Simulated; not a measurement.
**A single-point run on Ni2N**

One self-consistent run on Ni2N (a cell made from a known one by substitution), nothing relaxed, to see gap or metal, charges, bonding, and the stress on the cell.

All numbers below are computed with an electronic-structure code (DFT, a composed functional ({exchange: {pbe: {weight: 1.0, kappa: 1.033, mu: 0.2475}}, correlation: {pbe: 1.0}}), collinear spin, plane waves, PAW).

## 1. The cell

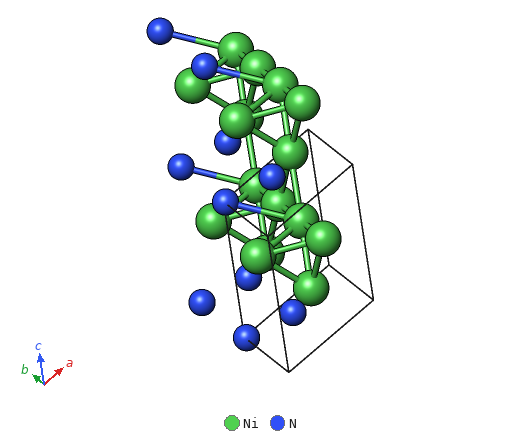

Viewed slightly off an axis; nickel green, nitrogen blue. 1×2×2 cells are drawn.

Cell: a = 4.236 Å, b = 4.263 Å, c = 4.167 Å, α = 61.21°, β = 57.54°, γ = 58.85°. First neighbours, in Å: Ni1: 6 Ni at 2.07 to 2.16, 6 N at 2.31 to 2.56; Ni2: 6 Ni at 2.01 to 2.15, 6 N at 2.41 to 2.60; Ni3: 6 Ni at 2.01 to 2.16, 6 N at 2.43 to 2.53; Ni4: 6 Ni at 2.09 to 2.16, 6 N at 2.38 to 2.53; N5: 12 Ni at 2.31 to 2.56; N6: 12 Ni at 2.34 to 2.60.

Its coordinates follow in the input file.

Its first density is an earlier solution for the same cell, read from a checkpoint. Its moments: no atom with a moment over 0.3 μB. It was the lowest of 2 states met in 13 starts.

## 2. The run

input.yaml

```yaml
crystal:
  lattice:
    - [0.074531, 3.006171, 2.983386]
    - [2.946921, -0.022912, 3.080829]
    - [2.866902, 3.023595, 0.057107]
  atoms:
    - { symbol: Ni, position: [0.628641, 0.624692, 0.620073], spin: 2.0 }
    - { symbol: Ni, position: [0.117871, 0.617031, 0.633421], spin: 2.0 }
    - { symbol: Ni, position: [0.621654, 0.620952, 0.130128], spin: 2.0 }
    - { symbol: Ni, position: [0.624075, 0.120701, 0.621107], spin: 2.0 }
    - { symbol: "N", position: [0.01726, 0.988485, 0.991066] }
    - { symbol: "N", position: [0.246768, 0.260448, 0.24213] }
kpoints:
  mp_grid: { grid: [5, 5, 5], shift: [0.5, 0.5, 0.0] }
magnetization:
  spin_polarized: true
scf:
  occupations: { method: fermi_dirac }
  lower_state_search: "off"
  max_iter: 200
hamiltonian:
  pseudopotentials: { kind: paw }
  xc:
    exchange: { pbe: { weight: 1.0, kappa: 1.033, mu: 0.2475 } }
    correlation: { pbe: 1.0 }
basis:
  ecutwfc: 420
  fft_grid_basis: typed
output:
  forces: true
  stress: true
  eigenvalues: true
  bader: true
  populations: true
  elf: true
  write_potential: true
  volumetric_format: npy
  dos:
    e_range: [-12, 8]
    de: 0.05
    projected: { site_lists: { "N": ["N"], Ni: [Ni] } }
checkpoint:
  read: saved_state
```

Log, cut to the lines that bear on the results:

```text
Warning: checkpoint.read: basis.xc_grid differs: saved 1, current 2 (points along each axis for each point of the dense box; where the key is left out runs that use forces, runs that use the stress, dielectric runs by a finite field, finite-displacement phonons, runs of [...]
Warning: RAYON_NUM_THREADS=1 ignored (pool sized by the plan → 1); use --threads N
[...]
Pseudopotentials: kind: paw
Pseudopotential: Ni, paw, valence charge 18, recommended cutoff 420 eV (normal), Ni.paw
Pseudopotential: N, paw, valence charge 5, recommended cutoff 420 eV (normal), N.paw
Functional definition: unnamed
[...]
Crystal: 6 atoms, lattice volume = 52.130 Å³
Basis set: ecut = 420 eV, 1003 PW (Γ), exchange–correlation on 60×60×60 points (8 copies of the dense FFT grid, shifted against one another)
Bands: 54, of which v1, the nominal top of the filled ones, is band 41 counted from 1 (40 counted from 0)
Symmetry: 1 space group operations
Space group: P1 (ITA 1), of the structure as read, at distance tolerance 3.7e-5 Å
Magnetic group: BNS 1.1 (UNI 1), of the structure as read, at distance tolerance 3.7e-5 Å
k-points: 63 of 125 (time reversal used)
[...]
Starting moments: Σ|m| = 8 μB on 4 of 6 sites; this step starts from the density that it was given
[...]
SCF iter   1: F=—  HF=-24171.807919 eV  |F-HF|=—  |Δ(HF+E_count)|=         —  Δρ=2.15e-2 (↑2.15e-2 ↓1.91e-2)  dr2=2.55e-2  dr2_m=1.44e-1  M=-0.002 μB ∫|m|=0.046 μB  β_m=0.30  ethr=3.34e-5  ⟨swp⟩=2.0  Hψ=35908  notcnv=0
[...]
spin=Collinear: Kerker preconditioning applied to the charge; magnetization (m = ρ↑ − ρ↓) channel mixes plain (no charge-response kernel on spin).
[...]
WARN: the starting moments were not kept: the SCF closed with an absolute magnetisation of 4.4e-5 μB, where they sum to 8 μB in size (4 sites). That is at most 0.1 of that sum. Measured as dr2_m measures the in/out step, that magnetisation stands 5.8e-10 eV from none, at or under the [...]
Absolute magnetization: 0.0000 μB (∫|ρ↑−ρ↓|, with the PAW one-centre terms)
Spin contamination: 0.0000 ħ² per cell (⟨S²⟩ above its minimum at these occupations)
Per-site moments (μB) at R_I (Å): [(-1.6165891346721455e-6, 0.8520013239547836), (-3.82791185649401e-6, 0.828048964553301), (-6.877262881709374e-6, 0.828048964553301), (-6.035604654799592e-6, 0.8604365657417398), (-8.426669829308487e-6, 0.9548820082647146), (-1.0647352375842931e-5, [...]
Free energy (F): -24172.895723 eV
[...]
E sigma→0 (E₀):  -24172.785596 eV
Entropy (-TS):   -0.220255 eV (-36.709 meV/atom)
Fermi energy:    18.306548 eV
[...]
--- Forces (eV/Å), atoms counted from 1 ---
  atom   1  Ni    -0.15230644    -0.24040601    -0.91643030
  atom   2  Ni    -0.26995403     0.93120469     0.71326205
  atom   3  Ni     0.25055667    -0.87430505    -0.27662126
  atom   4  Ni     0.32019969     0.18853749     0.19144011
  atom   5  N     -0.39800443     0.50957596     0.21232940
  atom   6  N      0.24950977    -0.51460753     0.07601842
[...]
--- Stress (GPa, compression-positive) ---
       66.974588       0.614684      -4.810888
        0.614684      73.314194      -0.572506
       -4.810888      -0.572506      73.554525
  P = ⅓ Tr σ = 71.2811 GPa (712.811 kbar)
--- Band table (eV; the first three rows and the last of 126) ---
[...]
--- Löwdin populations: 6 sites ---
  site symbol       q [e]    m [muB]
     0     Ni     17.4779    -0.0000
     1     Ni     17.5154    -0.0000
     2     Ni     17.5123    -0.0000
     3     Ni     17.4750    -0.0000
     4      N      5.7357    -0.0000
     5      N      5.7347    -0.0000
  spilling = 0.006694 (of n_electrons = 82.000000)
--- Bader charges: 6 sites ---
  site symbol  charge [e]  shift [e]    m [muB]
     0     Ni      0.3585     0.0009     0.0000
     1     Ni      0.3103     0.0001     0.0000
     2     Ni      0.3179     0.0001     0.0000
     3     Ni      0.3662     0.0009     0.0000
     4      N     -0.6769     0.0010     0.0000
     5      N     -0.6759     0.0010     0.0000
  estimated error of the sums over rays = 6.3e-4 e
```

It took 3.9 min on 1 thread of an Arm CPU, shared host; peak memory 0.48 GiB.

## 3. Forces and stress

The largest forces, with each atom's nearest neighbour:

| atom | force (eV/Å) | nearest | distance (Å) | direction |
| --- | --- | --- | --- | --- |
| Ni2 | 1.204 | Ni3 | 2.01 | away from it |
| Ni1 | 0.960 | Ni3 | 2.07 | across |
| Ni3 | 0.951 | Ni2 | 2.01 | across |
| N5 | 0.681 | Ni1 | 2.31 | towards it |
| N6 | 0.577 | Ni1 | 2.34 | towards it |
| Ni4 | 0.418 | Ni2 | 2.09 | (others are as near) |

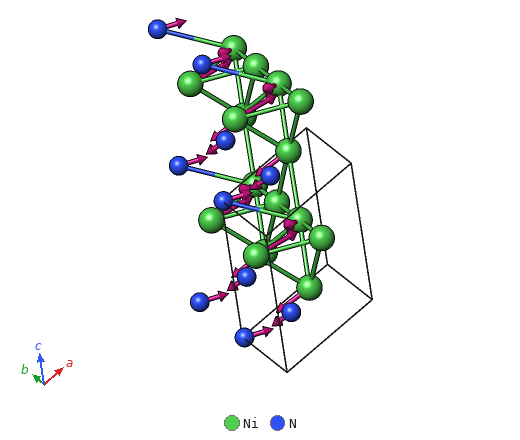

Forces as arrows; the longest is 1.20 eV/Å.

Principal stresses (compression positive): 64.43, 73.11, 76.30 GPa; their mean, the pressure, is 71.28 GPa.

## 4. Density of states

States per cell by energy window, from dos.tsv and pdos.tsv (tetrahedra; eV from the Fermi level):

| from | to | total | N p | Ni s | Ni d |
| --- | --- | --- | --- | --- | --- |
| -8.0 | -7.0 | 1.91 | 0.42 | 0.73 | 0.65 |
| -7.0 | -6.0 | 1.36 | 0.58 | 0.23 | 0.52 |
| -6.0 | -5.0 | 5.45 | 1.93 | 0.38 | 3.03 |
| -5.0 | -4.0 | 6.09 | 1.06 | 0.20 | 4.68 |
| -4.0 | -3.0 | 6.79 | 1.06 | 0.18 | 5.33 |
| -3.0 | -2.0 | 5.57 | 0.66 | 0.14 | 4.56 |
| -2.0 | -1.0 | 7.95 | 0.53 | 0.18 | 7.02 |
| -1.0 | 0.0 | 10.72 | 1.17 | 0.16 | 9.20 |
| 0.0 | 1.0 | 6.19 | 2.31 | 0.10 | 3.70 |
| 1.0 | 2.0 | 1.28 | 0.45 | 0.43 | 0.27 |
| 2.0 | 3.0 | 2.64 | 1.10 | 0.95 | 0.32 |
| 3.0 | 4.0 | 0.05 | 0.02 | 0.02 | 0.01 |
| 4.0 | 5.0 | 0.00 | 0.00 | 0.00 | 0.00 |

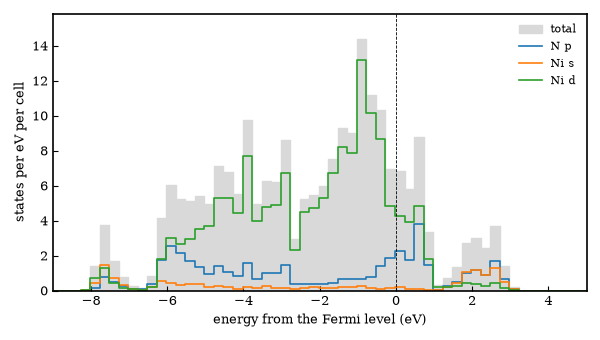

Total and projected density of states, in bins of 0.25 eV.

## 5. How the electrons are shared

Gathered by element (positive charge: electrons given up):

| element | atoms | Bader charge (e) | Bader volume (Å³) | Löwdin charge (e) |
| --- | --- | --- | --- | --- |
| Ni | 4 | +0.31 to +0.37 | 8.2 to 8.4 | +0.48 to +0.52 |
| N | 2 | -0.68 | 9.5 | -0.74 to -0.73 |

The Löwdin projection spills 0.7 % of the electrons and depends on the orbitals chosen; where it disagrees with Bader's partition, neither is an observable.

## 6. Maps of the fields

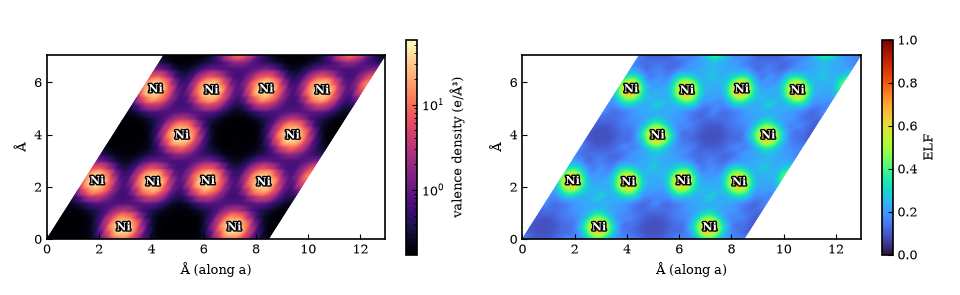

Valence density (left, log scale) and ELF (right) in the plane spanned by a and c at height 0.625 along b (axes of the input's cell); atoms within 0.2 Å are lettered, 2×2 cells. Inside the augmentation spheres the fields are the smooth ones.

Scans along the contacts give these minima of the density:

| contact | length (Å) | minimum at (fraction) | density (e/Å³) | ELF |
| --- | --- | --- | --- | --- |
| Ni2–Ni3 | 2.007 | 0.50 | 0.766 | 0.22 |
| Ni1–N5 | 2.315 | 0.50 | 0.361 | 0.21 |
| N5–N6 | 2.540 | 0.50 | 0.179 | 0.08 |

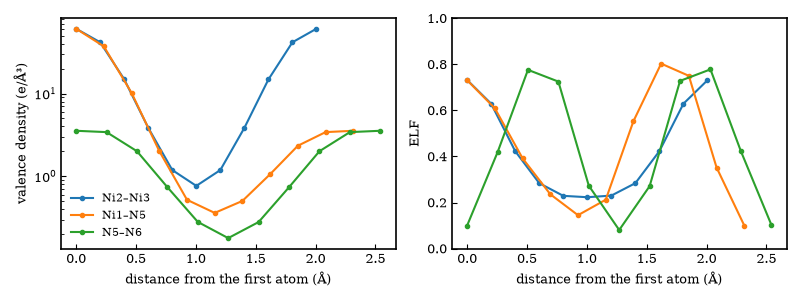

Smooth valence density and ELF along the contacts, at tenths of each length.

## 7. Results

| quantity | value |
| --- | --- |
| largest force | 1.204 eV/Å on Ni2 |
| pressure | 71.3 GPa |
| character | metal |
| density of states, mean within 0.25 eV of the Fermi level | 6.9 per eV per cell |
| Bader charges | Ni +0.31 to +0.37, N -0.68 e |
| moments | none |

What this shows: It is a metal; within 0.25 eV of the Fermi level the density of states averages 6.9 per eV per cell, mostly Ni d (66 %) and N p (30 %). The atoms are not at rest: the largest force, 1.20 eV/Å, acts on Ni2. The spin density vanishes in this state. At 71.3 GPa the cell is compressed and would expand, and unequal principal stresses would change its shape.

Keep in mind: the k mesh is coarse if the cell is a metal; atoms or cell far from equilibrium; forces and stress of this functional can be off on datasets made for PBE.
